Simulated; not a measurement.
# States layer by layer in three layers of honeycomb GeSe

The density of states of three layers of honeycomb GeSe, projected onto the atoms of each layer (PBE-D3(BJ), 18 × 18 k-points in the plane). Symbols along the top name the layers, the dashed line is the valence edge. The brightest or darkest 1 % of values share one colour.

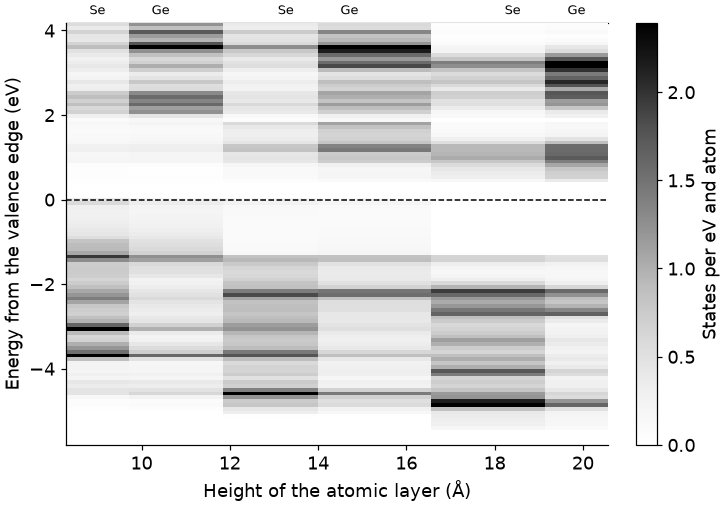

On this mesh of k-points the gap is 0.43 eV, and no layer has states in it. In the top 1 eV of the valence band the Se layer at 9.0 Å has the most states per atom (0.41 per eV), in the lowest 1 eV of the conduction band the Ge layer at 19.9 Å (1.12). Only some of the empty bands were computed, so the map stops below the last of them and may lack states near its top. Whether such a sheet can be made isn't tested here.

Run time: 50 s on 4 threads of Arm Neoverse V1, shared host (SCF, bands and DOS, PBE-D3(BJ), GeSe, 6 atoms, k-mesh 18×18×1, cutoff 420 eV).
